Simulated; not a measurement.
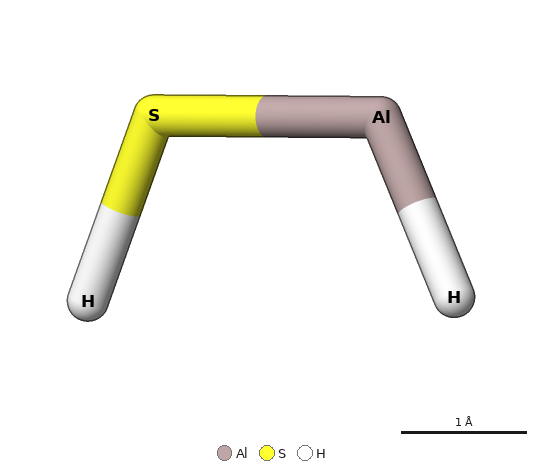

(Drawn from a calculation with the program.)

Rendered structure (stick style). Every bond is drawn as one stick, whatever its order.

The species is neutral and a spin doublet. Geometry: moved along internal coordinates away from the minimum.

Identify the structure.

It has 4 atoms: 1 aluminium, 2 hydrogen and 1 sulfur (AlH₂S). Its SMILES string is `[AlH][SH]`. It is an open-shell species. All atoms lie on one plane. Coordination: 1 Al bent; 1 S bent.

Time and hardware: the PBE-D4/def2-TZVPP run behind this (4 atoms in its input) took 1.9 s (wall time) on 2 threads (processor not recorded). The program was a development build.
